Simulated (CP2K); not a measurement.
# Core excitations of 2-cyanopyridine

Where do the core excitations of 2-cyanopyridine lie (C K edge), and which settings decide that?

Method: linear-response TDDFT with core-valence separation, all-electron GAPW, in CP2K 2026.2.

**1. The structure**

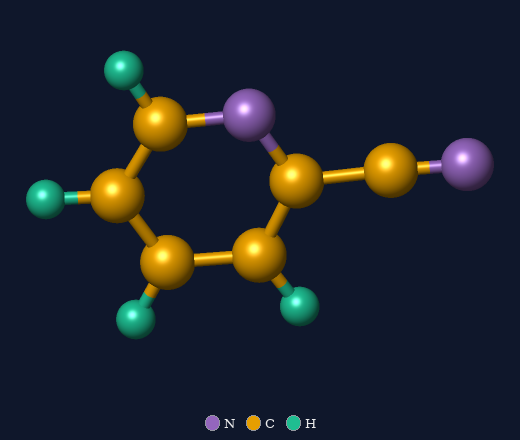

Start, viewed tilted; nitrogen purple, carbon orange, hydrogen teal.

Bond lengths: N1–C2 1.163 Å, C2–C3 1.437 Å, C3–C4 1.390 Å, C4–C5 1.392 Å, C5–C6 1.391 Å, C6–C7 1.386 Å, C3–N8 1.356 Å, C7–N8 1.351 Å, C4–H9 1.086 Å, C5–H10 1.087 Å, C6–H11 1.085 Å, C7–H12 1.087 Å. Angles: N1–C2–C3 177.7°, C2–C3–C4 120.5°, C2–C3–N8 116.0°, C4–C3–N8 123.4°, C3–C4–C5 118.3°, C3–C4–H9 121.1°, C5–C4–H9 120.5°, C4–C5–C6 119.3°, C4–C5–H10 120.4°, C6–C5–H10 120.3°, C5–C6–C7 118.4°, C5–C6–H11 121.0°, C7–C6–H11 120.6°, C6–C7–N8 123.7°.

**2. Relaxing the start structure**

The start structure is a rough guess, built from the bonding pattern.

run.inp reads:

```
&GLOBAL
  PROJECT mol
  RUN_TYPE GEO_OPT
  PRINT_LEVEL LOW
  PREFERRED_DIAG_LIBRARY SCALAPACK
&END GLOBAL
&MOTION
  &GEO_OPT
    OPTIMIZER BFGS
    MAX_ITER 60
    MAX_FORCE 6.0E-4
    MAX_DR 6.0E-3
    RMS_DR 3.0E-3
  &END GEO_OPT
&END MOTION
&FORCE_EVAL
  &DFT
    BASIS_SET_FILE_NAME BASIS_MOLOPT_UZH
    POTENTIAL_FILE_NAME POTENTIAL_UZH
    CHARGE 0
    &MGRID
      CUTOFF 320
      REL_CUTOFF 40
    &END MGRID
    &SCF
      EPS_SCF 1.0E-6
      MAX_SCF 60
    &END SCF
    &XC
      &XC_FUNCTIONAL PBE
      &END XC_FUNCTIONAL
    &END XC
  &END DFT
  &SUBSYS
    &CELL
      ABC 14 14 14
      PERIODIC XYZ
    &END CELL
    &TOPOLOGY
      &CENTER_COORDINATES
      &END CENTER_COORDINATES
    &END TOPOLOGY
    &COORD
      N     3.692500   -0.070700   -0.079600
      C     2.534100    0.026200   -0.065500
      C     1.098300    0.088600   -0.039700
      C     0.344200   -1.064200    0.147300
      C    -1.043500   -0.950300    0.164500
      C    -1.626400    0.301400   -0.004500
      C    -0.795900    1.395900   -0.184800
      N     0.552600    1.319200   -0.206500
      H     0.820000   -2.031300    0.277200
      H    -1.665300   -1.830100    0.308300
      H    -2.704600    0.422100    0.004100
      H    -1.206000    2.393300   -0.320800
    &END COORD
    &KIND N
      BASIS_SET TZV2P-MOLOPT-PBE-GTH-q5
      POTENTIAL GTH-PBE-q5
    &END KIND
    &KIND C
      BASIS_SET TZV2P-MOLOPT-PBE-GTH-q4
      POTENTIAL GTH-PBE-q4
    &END KIND
    &KIND H
      BASIS_SET TZV2P-MOLOPT-PBE-GTH-q1
      POTENTIAL GTH-PBE-q1
    &END KIND
  &END SUBSYS
&END FORCE_EVAL
```

Launch:

```bash
> OMP_NUM_THREADS=2 cp2k.psmp -i run.inp -o run.out
```

Numbers of over 12 decimals in the logs are rounded to 6 here.

What it wrote:

```text
 [... set-up and first SCF ...]
    19 DIIS/Diag.  0.65E-06    1.9     0.00000080       -56.3500137460 -2.86E-12
  *** SCF run converged in    19 steps ***
  Electronic density on regular grids:        -38.0000000000        0.0000000000
  Core density on regular grids:               37.9999999973       -0.0000000027
  Total charge density on r-space grids:       -0.0000000026
  Total charge density g-space grids:          -0.0000000026
  Overlap energy of the core charge distribution:               8.63885e-06
[...]
Total charge density on r-space grids:       -0.0000000026
  Total charge density g-space grids:          -0.0000000026
  Overlap energy of the core charge distribution:               7.81705e-06
  Self energy of the core charge distribution:               -135.310536
  Core Hamiltonian energy:                                     41.257053
  Hartree energy:                                              54.474750
  Exchange-correlation energy:                                -16.772057
  Total energy:                                               -56.350781
 ENERGY| Total FORCE_EVAL ( QS ) energy [hartree]            -56.350781
```

It took 6 min on 2 threads of Arm Neoverse V1, shared host; peak memory 1.5 GiB; 10 min of CPU time.

The optimisation converged. Bond lengths (Å): N1–C2 1.166, C2–C3 1.443, C3–C4 1.405, C3–N8 1.352, C4–C5 1.394, C5–C6 1.395, C6–C7 1.400, C7–N8 1.340, C–H 1.089 to 1.093.

**3. C K edge, PBEh(45%), aug-cc-pVDZ**

One atom of each bonding pattern is excited: C2 (bonded to C and N), C3 (bonded to 2 C and N), C4 (bonded to 2 C and H), C5 (bonded to 2 C and H), C6 (bonded to 2 C and H) and C7 (bonded to C, N and H).

run.inp reads:

```
&GLOBAL
  PROJECT mol
  RUN_TYPE ENERGY
  PRINT_LEVEL LOW
  PREFERRED_DIAG_LIBRARY SCALAPACK
&END GLOBAL
&FORCE_EVAL
  &DFT
    BASIS_SET_FILE_NAME EMSL_BASIS_SETS
    POTENTIAL_FILE_NAME POTENTIAL
    AUTO_BASIS RI_XAS MEDIUM
    CHARGE 0
    &MGRID
      CUTOFF 300
      REL_CUTOFF 50
      NGRIDS 5
    &END MGRID
    &QS
      METHOD GAPW
    &END QS
    &POISSON
      PERIODIC NONE
      PSOLVER WAVELET
    &END POISSON
    &SCF
      SCF_GUESS ATOMIC
      EPS_SCF 1.0E-07
      MAX_SCF 60
    &END SCF
    &XC
      &XC_FUNCTIONAL
        &HYB_GGA_XC_PBEH
          _BETA 0.45
        &END HYB_GGA_XC_PBEH
      &END XC_FUNCTIONAL
      &HF
        FRACTION 0.45
        &MEMORY
          MAX_MEMORY 4800
        &END MEMORY
      &END HF
    &END XC
    &XAS_TDP
      &DONOR_STATES
        DEFINE_EXCITED BY_INDEX
        ATOM_LIST 2 3 4 5 6 7
        STATE_TYPES 1s 1s 1s 1s 1s 1s
        N_SEARCH 8
        LOCALIZE
      &END DONOR_STATES
      TAMM_DANCOFF T
      N_EXCITED 30
      GRID C 150 200
      &KERNEL
        RI_REGION 3
        &XC_FUNCTIONAL
          &HYB_GGA_XC_PBEH
            _BETA 0.45
          &END HYB_GGA_XC_PBEH
        &END XC_FUNCTIONAL
        &EXACT_EXCHANGE
          FRACTION 0.45
        &END EXACT_EXCHANGE
      &END KERNEL
    &END XAS_TDP
    &LOCALIZE
    &END LOCALIZE
  &END DFT
  &SUBSYS
    &CELL
      ABC 15 15 15
      PERIODIC NONE
    &END CELL
    &TOPOLOGY
      &CENTER_COORDINATES
      &END CENTER_COORDINATES
    &END TOPOLOGY
    &COORD
      N     3.697064   -0.079809   -0.095811
      C     2.534612    0.011070   -0.066314
      C     1.093995    0.092114   -0.033547
      C     0.333042   -1.074892    0.148176
      C    -1.056424   -0.957174    0.160190
      C    -1.627169    0.304885   -0.006677
      C    -0.778143    1.405695   -0.174555
      N     0.559283    1.323411   -0.191012
      H     0.824555   -2.038559    0.273345
      H    -1.683218   -1.837948    0.296566
      H    -2.707962    0.441567   -0.007944
      H    -1.189635    2.409640   -0.302418
    &END COORD
    &KIND N
      BASIS_SET aug-cc-pVDZ
      POTENTIAL ALL
    &END KIND
    &KIND C
      BASIS_SET aug-cc-pVDZ
      POTENTIAL ALL
    &END KIND
    &KIND H
      BASIS_SET aug-cc-pVDZ
      POTENTIAL ALL
    &END KIND
  &END SUBSYS
&END FORCE_EVAL
```

What it wrote:

```text
[banner, memory and clock lines left out]
 [... set-up lines ...]
 [... banner ...]
 TOTAL NUMBERS AND MAXIMUM NUMBERS
  Total number of            - Atomic kinds:                                   3
                             - Atoms:                                         12
                             - Shell sets:                                    84
                             - Shells:                                        92
                             - Primitive Cartesian functions:                164
                             - Cartesian basis functions:                    236
                             - Spherical basis functions:                    220
  Maximum angular momentum of the orbital basis functions:                     2
 SCF PARAMETERS         Density guess:                                    ATOMIC
                        max_scf:                                              60
                        max_scf_history:                                       0
                        max_diis:                                              4
                        eps_scf:                                        1.00E-07
                        eps_scf_history:                                0.00E+00
                        eps_diis:                                       1.00E-01
                        eps_eigval:                                     1.00E-05
                        level_shift [a.u.]:                             0.000000
                        Mixing method:                           DIRECT_P_MIXING
                        No outer SCF
 Extrapolation method: initial_guess
 Number of electrons:                                                         54
 Number of occupied orbitals:                                                 27
 Number of molecular orbitals:                                                27
 Number of orbital functions:                                                220
 Number of independent orbital functions:                                    220
 SCF WAVEFUNCTION OPTIMIZATION
  Step     Update method      Time    Convergence         Total energy    Change
     1 P_Mix/Diag. 0.40E+00   26.0     4.55000355      -342.5249496809 -3.43E+02
     2 P_Mix/Diag. 0.40E+00    5.5     2.90248062      -341.3083673830  1.22E+00
     3 P_Mix/Diag. 0.40E+00    5.4     1.44291693      -340.7532206567  5.55E-01
     4 P_Mix/Diag. 0.40E+00    5.3     0.86582144      -340.4857236850  2.67E-01
     5 P_Mix/Diag. 0.40E+00    5.1     0.48807554      -340.3495780192  1.36E-01
     6 P_Mix/Diag. 0.40E+00    5.1     0.28487482      -340.2769352645  7.26E-02
     7 P_Mix/Diag. 0.40E+00    5.1     0.16438768      -340.2367194339  4.02E-02
     8 P_Mix/Diag. 0.40E+00    5.2     0.09475763      -340.2138515597  2.29E-02
     9 DIIS/Diag.  0.20E-02    5.2     0.05873197      -340.2006061380  1.32E-02
    10 DIIS/Diag.  0.24E-03    5.1     0.00082470      -340.1814721767  1.91E-02
    11 DIIS/Diag.  0.18E-03    5.2     0.00152922      -340.1814722419 -6.51E-08
    12 DIIS/Diag.  0.40E-03    5.2     0.00030659      -340.1814722740 -3.21E-08
    13 DIIS/Diag.  0.11E-03    5.2     0.00006789      -340.1814723402 -6.62E-08
    14 DIIS/Diag.  0.80E-05    5.2     0.00001463      -340.1814723442 -4.03E-09
    15 DIIS/Diag.  0.25E-05    5.1     0.00000406      -340.1814723443 -1.05E-10
    16 DIIS/Diag.  0.21E-05    5.2     0.00000368      -340.1814723443 -5.57E-12
    17 DIIS/Diag.  0.65E-06    5.2     0.00000056      -340.1814723443 -5.40E-12
    18 DIIS/Diag.  0.45E-06    5.2     0.00000077      -340.1814723443 -2.84E-13
    19 DIIS/Diag.  0.66E-06    5.4     0.00000089      -340.1814723443  5.68E-14
    20 DIIS/Diag.  0.67E-07    5.2     0.00000010      -340.1814723443 -4.55E-13
    21 DIIS/Diag.  0.28E-07    5.2     0.00000002      -340.1814723443  2.84E-13
  *** SCF run converged in    21 steps ***
  Electronic density on regular grids:        -39.1074096016       14.8925903984
  Core density on regular grids:               54.0000000000       -0.0000000000
  Hard and soft densities (Lebedev):         -282.9373485964     -268.0447577250
  Total Rho_soft + Rho1_hard - Rho1_soft      -54.0000004730
  Total charge density (r-space):              -0.0000004730
  Total Rho_soft + Rho0_soft (g-space):        -0.0000005441
  Overlap energy of the core charge distribution:               3.10656e-05
  Self energy of the core charge distribution:               -275.917529
  Core Hamiltonian energy:                                    -57.333473
  Hartree energy:                                             106.992198
  Exchange-correlation energy:                                -10.325572
  Hartree-Fock Exchange energy:                               -20.526912
  GAPW| Exc from hard and soft atomic rho1:                   -16.501319
  GAPW| local Eh = 1 center integrals:                        -66.568896
  Total energy:                                              -340.181472
  !===========================================================================!
  !                              XAS TDP                                      !
  !    Starting TDDFPT driven X-rays absorption spectroscopy calculations     !
  !===========================================================================!
[...]
# Diagonalize localized MOs wrt the KS matrix in the subspace of each excited
    atom for better donor state identification.
  # Assign the relevant subset of the    8  lowest energy MOs to excited atoms
                    Associated    Associated        Distance to   MO spread (Ang^2)
  Spin  MO index    atom index     atom kind    MO center (Ang)   -w_i ln(|z_ij|^2)
     1         3             3             C          6.303E-05           2.757E-02
     1         4             7             C          6.990E-05           2.757E-02
     1         5             5             C          8.889E-06           2.757E-02
     1         6             2             C          2.384E-05           2.759E-02
     1         7             4             C          1.915E-05           2.757E-02
     1         8             6             C          1.093E-05           2.757E-02
  # Integrating the xc kernel on the atomic grids ...
      Excited atom, natoms in RI_REGION:
                 2                    6
                 3                    9
                 4                    9
                 5                    9
                 6                    9
                 7                    8
  # Computing the RI 3-center Coulomb integrals ...
  # Computing the RI 3-center Exchange integrals for batch    1(/   3) of 2 atoms of kind: C
  # Start of calculations for donor state of type 1s for atom   5 of kind C
    The following localized MO(s) have been associated with the donor state(s)
    based on the overlap with the components of a minimal STO basis:
                                             Spin   MO index     overlap(sum)
                                                1          5          0.97849
    The next best overlap for spin 1 is 0.00000 for MO with index    1
    Mulliken population analysis retricted to the associated MO(s) yields:
                                                  Spin  MO index     charge
                                                     1         5      0.977
    Calculations done:
    First singlet XAS excitation energy (eV):                281.165463
  # Start of calculations for donor state of type 1s for atom   7 of kind C
    The following localized MO(s) have been associated with the donor state(s)
    based on the overlap with the components of a minimal STO basis:
                                             Spin   MO index     overlap(sum)
                                                1          4          0.98601
    The next best overlap for spin 1 is 0.00000 for MO with index    1
    Mulliken population analysis retricted to the associated MO(s) yields:
                                                  Spin  MO index     charge
                                                     1         4      0.985
    Calculations done:
    First singlet XAS excitation energy (eV):                281.702830
  # Computing the RI 3-center Exchange integrals for batch    2(/   3) of 2 atoms of kind: C
  # Start of calculations for donor state of type 1s for atom   4 of kind C
    The following localized MO(s) have been associated with the donor state(s)
    based on the overlap with the components of a minimal STO basis:
                                             Spin   MO index     overlap(sum)
                                                1          7          0.97639
    The next best overlap for spin 1 is 0.00000 for MO with index    1
    Mulliken population analysis retricted to the associated MO(s) yields:
                                                  Spin  MO index     charge
                                                     1         7      0.975
    Calculations done:
    First singlet XAS excitation energy (eV):                281.269245
  # Start of calculations for donor state of type 1s for atom   6 of kind C
    The following localized MO(s) have been associated with the donor state(s)
    based on the overlap with the components of a minimal STO basis:
                                             Spin   MO index     overlap(sum)
                                                1          8          0.98027
    The next best overlap for spin 1 is 0.00000 for MO with index    1
    Mulliken population analysis retricted to the associated MO(s) yields:
                                                  Spin  MO index     charge
                                                     1         8      0.979
    Calculations done:
    First singlet XAS excitation energy (eV):                281.110943
  # Computing the RI 3-center Exchange integrals for batch    3(/   3) of 2 atoms of kind: C
  # Start of calculations for donor state of type 1s for atom   2 of kind C
    The following localized MO(s) have been associated with the donor state(s)
    based on the overlap with the components of a minimal STO basis:
                                             Spin   MO index     overlap(sum)
                                                1          6          0.99577
    The next best overlap for spin 1 is 0.00000 for MO with index    1
    Mulliken population analysis retricted to the associated MO(s) yields:
                                                  Spin  MO index     charge
                                                     1         6      0.996
    Calculations done:
    First singlet XAS excitation energy (eV):                281.802727
  # Start of calculations for donor state of type 1s for atom   3 of kind C
    The following localized MO(s) have been associated with the donor state(s)
    based on the overlap with the components of a minimal STO basis:
                                             Spin   MO index     overlap(sum)
                                                1          3          0.98339
    The next best overlap for spin 1 is 0.00000 for MO with index    1
    Mulliken population analysis retricted to the associated MO(s) yields:
                                                  Spin  MO index     charge
                                                     1         3      0.982
    Calculations done:
    First singlet XAS excitation energy (eV):                282.244614
  !===========================================================================!
  !     End of TDDFPT driven X-rays absorption spectroscopy calculations      !
  !===========================================================================!
 ENERGY| Total FORCE_EVAL ( QS ) energy [hartree]           -340.181472
```

The job ended after 2.7 min (2 threads; peak memory 3 GiB; 4.8 min of CPU time).

220 basis functions. The leading line of an atom is its first one with 35 % of the strongest within 2.5 eV of its lowest line over the strength cut. The first lines with a strength over 0.0015, states within 0.01 eV together:

```
                     atom  energy (eV)  states  strength, one atom
   C2 (bonded to C and N)       281.80       1              0.0310
                                282.41       1              0.0568
                                284.40       1              0.0016
                                285.31       1              0.0300
                                287.09       1              0.0018
                                287.15       1              0.0016
                                288.02       1              0.0028
 C3 (bonded to 2 C and N)       282.25       1              0.0469
                                286.41       1              0.0045
                                286.85       1              0.0042
                                287.54       1              0.0114
                                287.58       1              0.0061
                                288.08       1              0.0054
                                288.40       1              0.0016
 C4 (bonded to 2 C and H)       281.27       1              0.0522
                                284.97       1              0.0126
                                286.04       1              0.0031
                                286.21       1              0.0025
                                286.56       1              0.0044
                                286.66       1              0.0041
                                287.82       2              0.0052
 C5 (bonded to 2 C and H)       281.17       1              0.0541
                                284.91       1              0.0125
                                286.35       1              0.0029
                                286.68       1              0.0046
                                286.77       1              0.0021
                                287.05       1              0.0064
                                287.60       1              0.0017
 C6 (bonded to 2 C and H)       281.11       1              0.0494
                                284.70       1              0.0125
                                285.89       1              0.0019
                                286.13       1              0.0024
                                286.31       1              0.0096
                                286.82       1              0.0023
                                287.64       1              0.0054
C7 (bonded to C, N and H)       281.70       1              0.0563
                                285.57       1              0.0118
                                286.51       1              0.0036
                                287.20       1              0.0047
                                287.24       1              0.0019
                                287.32       1              0.0038
                                287.46       1              0.0053
```

On this uncorrected scale the thresholds (GW2X ionisation energy less its shift, from the run below) lie at C2 287.4, C3 288.6, C4 287.3, C5 287.4, C6 287.2 and C7 287.8 eV; lines above them are discretised continuum.

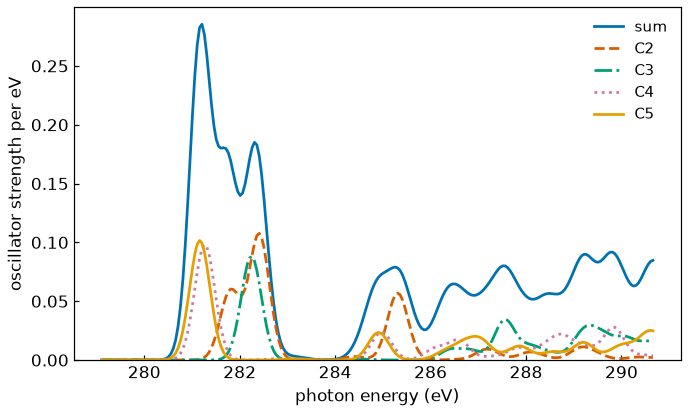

The C K spectrum of all atoms, Gaussian full width 0.5 eV.

(Part 1 of 2 ends here.)

[Banner, clock and machine lines of the logs are left out without a mark of their own.]

[Logs are printed without paths, hosts, clocks, repeated set-up lines and the standing remarks that a program may print on its own settings, such as how far it seeks lower states.]

[Hosts, paths, dates, database ids (printed as entryN), source tags and the programs' standing remarks are cut or masked in the printed files.]
